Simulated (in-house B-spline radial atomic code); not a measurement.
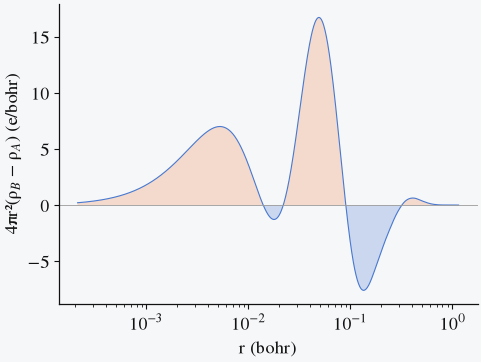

The Am³⁸⁺ ion was computed in two configurations: [He] 2s1 2p6 3s2 3p6 3d10 4s2 4p6 4d10 4f12 (open shells shared over both j by 2j + 1); [Ne] 3s2 3p5 3d10 4s2 4p6 4d10 4f12 (3p1/2: 2, 3p3/2: 3, 4f5/2: 5.1429, 4f7/2: 6.8571). All numbers are computed, not measured: Dirac-Hartree-Fock, average of configuration, Fermi nucleus, basis-set limit (an in-house B-spline radial code).

The plot shows the radial density of run B less that of run A; on the logarithmic r axis, areas aren't charges.

**Assign A and B and describe the change of the density.**

A is [He] 2s1 2p6 3s2 3p6 3d10 4s2 4p6 4d10 4f12 (open shells shared over both j by 2j + 1); B is [Ne] 3s2 3p5 3d10 4s2 4p6 4d10 4f12 (3p1/2: 2, 3p3/2: 3, 4f5/2: 5.1429, 4f7/2: 6.8571). B holds 0.85 electrons more than A where the difference is positive (most at r = 0.049 bohr) and 0.85 electrons fewer where it is negative (most at r = 0.13 bohr), with no net change. The energy of B less that of A is −19.25 keV.

Time and hardware: of two timed runs behind this, the shorter took 0.65 s of wall time and the longer 0.66 s, on one thread (processor not recorded).
